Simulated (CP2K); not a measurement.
# PM6 run of CH7AlFNSi (SMILES C[N]([SiH3])[AlH][F])

Aim: the energy change on altering one bond length of CH7AlFNSi at PM6, from 2 runs. 

The results are computed with CP2K 2026.2.

2 further runs of the same task are left out: 1 that didn't finish, 1 set aside as unsound or not needed.

## Step 1: Starting point

CH7AlFNSi: 12 atoms, total charge 0, spin state singlet. As SMILES, `C[N]([SiH3])[AlH][F]`. The shape comes from a force field and isn't a relaxed structure. This is one conformer, not always the lowest.

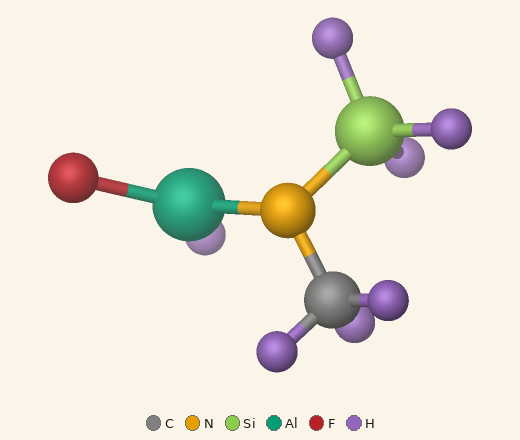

Viewed from a chosen angle; carbon grey, nitrogen amber, silicon green, aluminium teal, fluorine red, hydrogen purple.

## Step 2: Energy and forces at PM6

File run.inp:

```
&GLOBAL
  PROJECT run
  RUN_TYPE ENERGY_FORCE
  PRINT_LEVEL MEDIUM
&END GLOBAL

&FORCE_EVAL
  METHOD QUICKSTEP
  &DFT
    CHARGE 0
    MULTIPLICITY 1
    &QS
      METHOD PM6
      EPS_DEFAULT 1.0E-10
      &SE
        &COULOMB
          CUTOFF [angstrom] 50
          RC_RANGE [angstrom] 0
        &END COULOMB
        &EXCHANGE
          CUTOFF [angstrom] 50
          RC_RANGE [angstrom] 0
        &END EXCHANGE
      &END SE
    &END QS
    &POISSON
      PERIODIC NONE
      POISSON_SOLVER ANALYTIC
    &END POISSON
    &SCF
      SCF_GUESS ATOMIC
      EPS_SCF 1.0E-06
      MAX_SCF 100
      ADDED_MOS 2
      &DIAGONALIZATION
        ALGORITHM STANDARD
      &END DIAGONALIZATION
      &MIXING
        METHOD DIRECT_P_MIXING
        ALPHA 0.4
      &END MIXING
    &END SCF
    &PRINT
      &MOMENTS
        PERIODIC F
        REFERENCE COM
        MAX_MOMENT 1
      &END MOMENTS
      &MO ON
        ENERGIES T
        OCCUPATION_NUMBERS T
        NDIGITS 6
        &EACH
          QS_SCF 0
        &END EACH
        ADD_LAST NUMERIC
      &END MO
      &HIRSHFELD OFF
      &END HIRSHFELD
    &END PRINT
  &END DFT
  &SUBSYS
    &CELL
      ABC [angstrom] 12.3 11.4 12.9
      PERIODIC NONE
    &END CELL
    &COORD
      C     -0.833400     0.100000     1.205600
      N     -0.028100     0.632400     0.112000
      Si     1.500100    -0.263600     0.109400
      Al    -0.777800     0.330900    -1.599000
      F     -1.215100     1.697100    -2.705100
      H     -1.845400     0.714700     1.191700
      H     -0.372900     0.334300     2.181700
      H     -1.053100    -0.927300     1.085800
      H      2.405800     0.248800    -0.912300
      H      1.287100    -1.701900    -0.042700
      H      2.199300    -0.058300     1.433600
      H     -1.189400    -1.162200    -2.026700
    &END COORD
    &TOPOLOGY
      &CENTER_COORDINATES
      &END CENTER_COORDINATES
    &END TOPOLOGY
  &END SUBSYS
  &PRINT
    &FORCES ON
    &END FORCES
  &END PRINT
&END FORCE_EVAL
```

Command:

```
OMP_NUM_THREADS=1 cp2k.psmp -i run.inp > run.out 2>&1
```

Standard output:

```text
CP2K| version string:                                       CP2K version 2026.2
 CP2K| Input file name                                                   run.inp

 GLOBAL| Basis set file name                                           BASIS_SET
 GLOBAL| Potential file name                                           POTENTIAL
 GLOBAL| Coordinate file name                                      __STD_INPUT__
 GLOBAL| Method name                                                        CP2K
 GLOBAL| Project name                                                        run
 GLOBAL| Run type                                                   ENERGY_FORCE
 GLOBAL| FFT library                                                       FFTW3
 GLOBAL| Diagonalization library                                       ScaLAPACK
 GLOBAL| Global print level                                               MEDIUM
 GLOBAL| Total number of message passing processes                             1
 GLOBAL| Number of threads for this process                                    1
 GLOBAL| CPU model name                                                  UNKNOWN

 CELL| Volume [angstrom^3]:                                          1808.838000
 CELL| Vector a [angstrom]:      12.300     0.000     0.000   |a| =    12.300000
 CELL| Vector b [angstrom]:       0.000    11.400     0.000   |b| =    11.400000
 CELL| Vector c [angstrom]:       0.000     0.000    12.900   |c| =    12.900000
 CELL| Angle (b,c), alpha [degree]:                                    90.000000
 CELL| Angle (a,c), beta  [degree]:                                    90.000000
 CELL| Angle (a,b), gamma [degree]:                                    90.000000
 CELL| Numerically orthorhombic:                                             YES
 CELL| Periodicity                                                          NONE

 GENERATE|  Preliminary Number of Bonds generated:                             0
 GENERATE|  Achieved consistency in connectivity generation.

                                   2008 - 2015

 SEMIEMPIRICAL|                             Coulomb Integral cutoff/taper values
 SEMIEMPIRICAL| Cutoff [a.u.]                                             94.486
 SEMIEMPIRICAL| Taper  [a.u.]                                             94.486
 SEMIEMPIRICAL| Range  [a.u.]                                              0.000

 SEMIEMPIRICAL|                            Exchange Integral cutoff/taper values
 SEMIEMPIRICAL| Cutoff [a.u.]                                             94.486
 SEMIEMPIRICAL| Taper  [a.u.]                                             94.486
 SEMIEMPIRICAL| Range  [a.u.]                                              0.000

 ATOMIC KIND INFORMATION

  1. Atomic kind: C                                     Number of atoms:       1

     Orbital Basis Set                                             Carbon_STO-6G

       Number of orbital shell sets:                                           2
       Number of orbital shells:                                               2
       Number of primitive Cartesian functions:                               12
       Number of Cartesian basis functions:                                    4
       Number of spherical basis functions:                                    4
       Norm type:                                                              2

     AE Potential information for                                         Carbon
       Gaussian exponent of the core charge distribution:               3.373250
       Electronic configuration (s p d ...):                       2   2   0   0

  2. Atomic kind: N                                     Number of atoms:       1

     Orbital Basis Set                                           Nitrogen_STO-6G

       Number of orbital shell sets:                                           2
       Number of orbital shells:                                               2
       Number of primitive Cartesian functions:                               12
       Number of Cartesian basis functions:                                    4
       Number of spherical basis functions:                                    4
       Norm type:                                                              2

     AE Potential information for                                       Nitrogen
       Gaussian exponent of the core charge distribution:               3.555556
       Electronic configuration (s p d ...):                       2   3   0   0

  3. Atomic kind: Si                                    Number of atoms:       1

     Orbital Basis Set                                            Silicon_STO-6G

       Number of orbital shell sets:                                           3
       Number of orbital shells:                                               3
       Number of primitive Cartesian functions:                               18
       Number of Cartesian basis functions:                                   10
       Number of spherical basis functions:                                    9
       Norm type:                                                              2

     AE Potential information for                                        Silicon
       Gaussian exponent of the core charge distribution:               1.623245
       Electronic configuration (s p d ...):                       2   2   0   0

  4. Atomic kind: Al                                    Number of atoms:       1

     Orbital Basis Set                                          Aluminium_STO-6G

       Number of orbital shell sets:                                           3
       Number of orbital shells:                                               3
       Number of primitive Cartesian functions:                               18
       Number of Cartesian basis functions:                                   10
       Number of spherical basis functions:                                    9
       Norm type:                                                              2

     AE Potential information for                                      Aluminium
       Gaussian exponent of the core charge distribution:               1.436369
       Electronic configuration (s p d ...):                       2   1   0   0

  5. Atomic kind: F                                     Number of atoms:       1

     Orbital Basis Set                                           Fluorine_STO-6G

       Number of orbital shell sets:                                           2
       Number of orbital shells:                                               2
       Number of primitive Cartesian functions:                               12
       Number of Cartesian basis functions:                                    4
       Number of spherical basis functions:                                    4
       Norm type:                                                              2

     AE Potential information for                                       Fluorine
       Gaussian exponent of the core charge distribution:               3.858025
       Electronic configuration (s p d ...):                       2   5   0   0

  6. Atomic kind: H                                     Number of atoms:       7

     Orbital Basis Set                                           Hydrogen_STO-6G

       Number of orbital shell sets:                                           1
       Number of orbital shells:                                               1
       Number of primitive Cartesian functions:                                6
       Number of Cartesian basis functions:                                    1
       Number of spherical basis functions:                                    1
       Norm type:                                                              2

     AE Potential information for                                       Hydrogen
       Gaussian exponent of the core charge distribution:              12.500000
       Electronic configuration (s p d ...):                       1   0   0   0

 MOLECULE KIND INFORMATION

 All atoms are their own molecule, skipping detailed information

 TOTAL NUMBERS AND MAXIMUM NUMBERS

  Total number of            - Atomic kinds:                                   6
                             - Atoms:                                         12
                             - Shell sets:                                    19
                             - Shells:                                        19
                             - Primitive Cartesian functions:                114
                             - Cartesian basis functions:                     39
                             - Spherical basis functions:                     37

  Maximum angular momentum of the orbital basis functions:                     2

 MODULE QUICKSTEP: ATOMIC COORDINATES IN ANGSTROM

   Atom Kind Element         X             Y             Z       Z(eff)     Mass
      1    1 C     6      5.036400      5.802400      7.917300   4.0000  12.0107
      2    2 N     7      5.841700      6.334800      6.823700   5.0000  14.0067
      3    3 Si   14      7.369900      5.438800      6.821100   4.0000  28.0855
[... 8 lines of this table left out ...]
     12    6 H     1      4.680400      4.540200      4.685000   1.0000   1.0079

 SCF PARAMETERS         Density guess:                                    ATOMIC
                        --------------------------------------------------------
                        max_scf:                                             100
                        max_scf_history:                                       0
                        max_diis:                                              4
                        --------------------------------------------------------
                        eps_scf:                                        1.00E-06
                        eps_scf_history:                                0.00E+00
                        eps_diis:                                       1.00E-01
                        eps_eigval:                                     1.00E-05
                        --------------------------------------------------------
                        level_shift [a.u.]:                             0.000000
                        added MOs                                         2    0
                        --------------------------------------------------------
                        Mixing method:                           DIRECT_P_MIXING
                        --------------------------------------------------------
                        No outer SCF

 PW_GRID| Information for grid number                                          1
 PW_GRID| Cutoff [a.u.]                                                      1.0
 PW_GRID| spherical cutoff:                                                   NO
 PW_GRID|   Bounds   1             -6       5                Points:          12
 PW_GRID|   Bounds   2             -4       4                Points:           9
 PW_GRID|   Bounds   3             -6       5                Points:          12
 PW_GRID| Volume element (a.u.^3)   9.419         Volume (a.u.^3)     12206.6440
 PW_GRID| Grid span                                                    FULLSPACE

 POISSON| Solver                                                        ANALYTIC
 POISSON| Periodicity                                                       NONE

 Extrapolation method: initial_guess

 Number of electrons:                                                         30
 Number of occupied orbitals:                                                 15
 Number of molecular orbitals:                                                17

 Number of orbital functions:                                                 37
 Number of independent orbital functions:                                     37

 SCF WAVEFUNCTION OPTIMIZATION

  Step     Update method      Time    Convergence         Total energy    Change
  ------------------------------------------------------------------------------
     1 P_Mix/Diag. 0.40E+00    0.0     0.79661436       -29.6126075075 -2.96E+01
     2 P_Mix/Diag. 0.40E+00    0.0     0.48425756       -31.9134807674 -2.30E+00
     3 P_Mix/Diag. 0.40E+00    0.0     0.29282835       -33.5716330981 -1.66E+00
     4 P_Mix/Diag. 0.40E+00    0.0     0.17677767       -34.6763142565 -1.10E+00
     5 P_Mix/Diag. 0.40E+00    0.0     0.10662999       -35.3831244743 -7.07E-01
     6 P_Mix/Diag. 0.40E+00    0.0     0.06427284       -35.8252888572 -4.42E-01
     7 DIIS/Diag.  0.66E-02    0.0     0.09074538       -36.0983081019 -2.73E-01
     8 DIIS/Diag.  0.22E-02    0.0     0.01959983       -36.5263278711 -4.28E-01
     9 DIIS/Diag.  0.46E-02    0.0     0.03504999       -36.5257078740  6.20E-04
    10 DIIS/Diag.  0.30E-02    0.0     0.00460240       -36.5264560960 -7.48E-04
    11 DIIS/Diag.  0.76E-03    0.0     0.00137958       -36.5264898947 -3.38E-05
    12 DIIS/Diag.  0.24E-03    0.0     0.00057590       -36.5264952539 -5.36E-06
    13 DIIS/Diag.  0.46E-04    0.0     0.00017456       -36.5264959697 -7.16E-07
    14 DIIS/Diag.  0.17E-04    0.0     0.00009130       -36.5264960397 -7.00E-08
    15 DIIS/Diag.  0.31E-05    0.0     0.00001394       -36.5264960489 -9.21E-09
    16 DIIS/Diag.  0.81E-06    0.0     0.00000241       -36.5264960491 -1.98E-10
    17 DIIS/Diag.  0.13E-06    0.0     0.00000078       -36.5264960491 -9.07E-12

  *** SCF run converged in    17 steps ***

  Core-core repulsion energy [eV]:                           1858.47123609443338
  Core Hamiltonian energy [eV]:                             -1629.41509944560062
  Two-electron integral energy [eV]:                        -2445.98528315389740
  Electronic energy [eV]:                                   -2852.40774102254954

  Total energy [eV]:                                         -993.93650492811605

  Atomic reference energy [eV]:                               990.62213136083335
  Heat of formation [kcal/mol]:                               -76.43127623673800

 MO| EIGENVALUES AND OCCUPATION NUMBERS
 MO|
 MO|  Index      Eigenvalue [a.u.]        Eigenvalue [eV]             Occupation
 MO|      1              -1.379743             -37.544718               2.000000
 MO|      2              -1.128345             -30.703830               2.000000
 MO|      3              -0.852529             -23.198488               2.000000
[... 13 lines of this table left out ...]
 MO|     17               0.018682               0.508360               0.000000
 MO| Sum:                                                              30.000000
 MO| E(Fermi):           -0.349841 a.u.         -9.519652 eV
 MO| Band gap:            0.339955 a.u.          9.250635 eV

 POPULATION ANALYSIS

  # Atom   Element   Kind        Atomic population                    Net charge
       1      C         1                 4.274300                     -0.274300
       2      N         2                 5.615760                     -0.615760
       3      Si        3                 3.779352                      0.220648
[... 8 lines of this table left out ...]
      12      H         6                 1.078299                     -0.078299
 # Total charge                          30.000000                     -0.000000

 SE_DIPOLE| Dipole type                                             non-periodic
 SE_DIPOLE| Moment [a.u.]           0.35098194       1.26985196      -0.58663643
 SE_DIPOLE| Moment [Debye]          0.89210703       3.22764143      -1.49108094
 SE_DIPOLE| Derivative [a.u.]       0.00000000       0.00000000       0.00000000

 ENERGY| Total FORCE_EVAL ( QS ) energy [hartree]            -36.526496049140299

 FORCES| Atomic forces [hartree/bohr]
 FORCES|   Atom     x               y               z               |f|
 FORCES|      1 -4.80817112E-02  3.52752732E-02  2.40769109E-03   5.96824331E-02
 FORCES|      2  1.49518800E-02 -3.82756168E-03 -6.36512636E-02   6.54957426E-02
 FORCES|      3 -2.09591981E-03  1.79569215E-02  7.84288323E-03   1.97067179E-02
[... 9 lines of this table left out ...]
 FORCES| Sum     3.74700271E-16 -2.08166817E-17  5.82867088E-16
 FORCES| Total atomic force                                       6.93229882E-16

 MEMORY| Estimated peak process memory [MiB]                                 139

 -------------------------------------------------------------------------------
 ----                             MULTIGRID INFO                            ----
 -------------------------------------------------------------------------------
 total grid count     :          6162              cutoff [a.u.]            1.00

 -------------------------------------------------------------------------------
 -                                                                             -
 -                                T I M I N G                                  -
 -                                                                             -
 -------------------------------------------------------------------------------
 SUBROUTINE                       CALLS  ASD         SELF TIME        TOTAL TIME
                                MAXIMUM       AVERAGE  MAXIMUM  AVERAGE  MAXIMUM
 CP2K                                 1  1.0    0.003    0.003    0.048    0.048
 qs_forces                            1  2.0    0.000    0.000    0.039    0.039
 qs_energies                          1  3.0    0.000    0.000    0.036    0.036
 scf_env_do_scf                       1  4.0    0.000    0.000    0.034    0.034
 scf_env_do_scf_inner_loop           17  5.0    0.001    0.001    0.034    0.034
 qs_scf_new_mos                      17  6.0    0.000    0.000    0.023    0.023
 calculate_dm_sparse                 17  7.0    0.000    0.000    0.012    0.012
 cp_dbcsr_plus_fm_fm_t               17  8.0    0.000    0.000    0.012    0.012
 rebuild_ks_matrix                   18  6.8    0.000    0.000    0.010    0.010
 build_se_fock_matrix                18  7.8    0.000    0.000    0.010    0.010
 dbcsr_multiply_generic              17  9.0    0.001    0.001    0.009    0.009
 qs_ks_update_qs_env                 17  6.0    0.000    0.000    0.008    0.008
 build_fock_matrix_coulomb           18  8.8    0.003    0.003    0.006    0.006
 eigensolver_simple                  17  7.0    0.001    0.001    0.005    0.005
 make_m2s                            34 10.0    0.000    0.000    0.004    0.004
 -------------------------------------------------------------------------------

 -------------------------------------------------------------------------------
```

Run time: 0.3 s. Hardware: 1 thread of Arm Neoverse V1, shared host.

(Continued in part 2 of 2.)
